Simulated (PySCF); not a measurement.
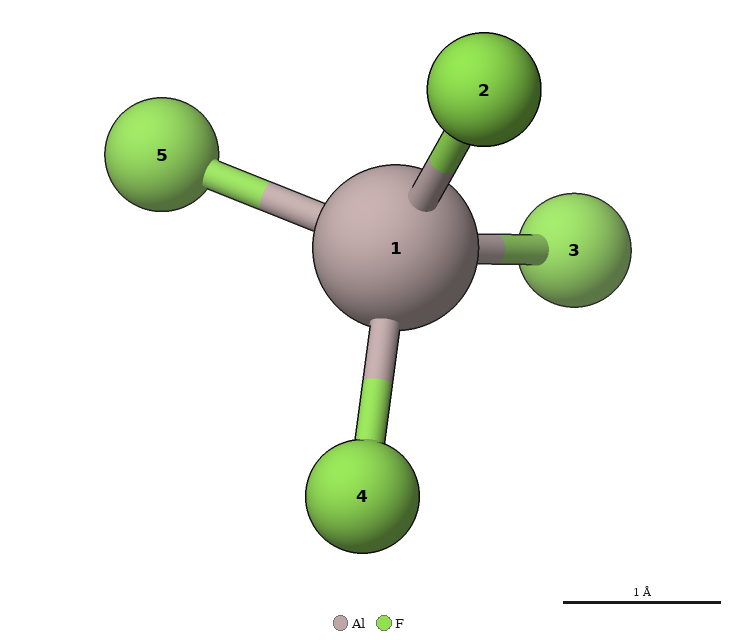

The view is orthographic, and the bar gives the scale. State: charge −1, singlet. Computed geometry: PBE0/def2-SVPD optimisation.

Write Cartesian coordinates in Å in the frame of the picture: x to the right, y up, z towards the viewer, origin at the mean of the atomic positions.

```xyz
5
AlF4
Al   0.00   0.00   0.00
F    0.57   1.01   1.26
F    1.14  -0.02  -1.27
F   -0.21  -1.59   0.60
F   -1.50   0.60  -0.58
```

The run behind this (5 atoms in its input) took 24 s of wall time on 4 threads (processor not recorded).
